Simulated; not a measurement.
**GeNH$_{3}$O: single-point calculation**

- system: GeNH$_{3}$O
- method: MP2/def2-TZVP, RHF

The geometry was optimised with wB97X-V/def2-SVP.

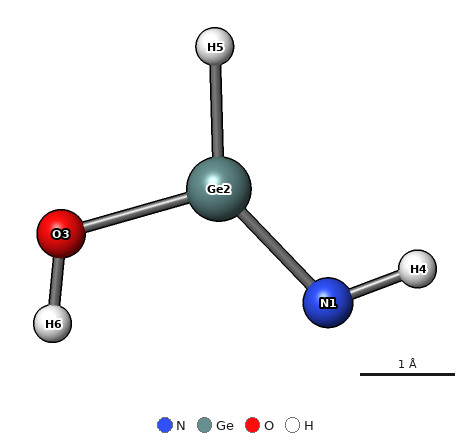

Figure 1. The input geometry (ball-and-stick view, seen at a tilt; atoms are numbered from 1 in the order of the input). Sticks mark near contacts.

### Results in brief

- outcome: converged
- total energy: −2207.148225 hartree
- SCF energy: −2206.447490 hartree
- MP2 energy: −2207.148225 hartree
- correlation energy: −0.700735 hartree
- basis functions: 128
- SCF solution under orbital rotations: stable
- hardware: 1 thread of Arm Neoverse V2, 24 GiB of memory available, shared host
- wall time: 2.2 s
- peak memory: 0.19 GiB

### Input
```yaml
crystal:
  periodic: [false, false, false]
  atoms:
    - {symbol: N, position_ang: [-1.157355, -0.532923, -0.818270]}
    - {symbol: Ge, position_ang: [-0.131252, -0.013083, 0.414873]}
    - {symbol: O, position_ang: [1.507304, -0.641658, 0.435722]}
    - {symbol: H, position_ang: [-2.093046, -0.121148, -0.759622]}
    - {symbol: H, position_ang: [-0.194964, 0.917688, 1.624598]}
    - {symbol: H, position_ang: [1.662014, -1.252177, -0.298602]}
basis:
  gaussian:
    orbitals: def2-TZVP
correlation:
  method: mp2
  frozen_orbitals: {Ge: 9, H: 0, "N": 1, O: 1}
```

Run as:
```bash
dft run job.yaml --threads 1 --pin off --max-ram 3480MiB --events-out events.jsonl --progress --plain --runs-dir runs
```

### What the program printed
```
Functional definition: HF
  name "HF"
  exchange = exact_x
  correlation = 0
880 factors; integrals over basis functions are off by at most 1.2e-3 eV
mean field evaluation 1: about -60034.8289 eV, gradient 5.2e1 eV
mean field evaluation 2: about -60034.9448 eV, gradient 5.2e1 eV
mean field evaluation 4: about -60040.4135 eV, gradient 4.9e0 eV
mean field evaluation 8: about -60040.4925 eV, gradient 5.0e-1 eV
mean field evaluation 16: about -60040.4949 eV, gradient 6.1e-6 eV
mean field -60040.49487510 eV, -2206.4474897509 hartree, gradient 6.1e-6 eV, S^2 0.000000; 0 other end points of the search recorded, 0 dependent functions left out
11 core orbitals not correlated: weight in the atoms' cores, before any rotation towards them, 1.000 or more for the frozen orbitals, at most 0.000 for the correlated occupied ones
reference -60040.49487510 eV, -2206.4474897509 hartree; 14, 14 occupied and 103, 103 virtual orbitals, 880 factors
second order -19.06797161 eV of doubles, -0.00000000 eV of singles
Total energy: -60059.56284671 eV, -2207.1482247829 hartree
```
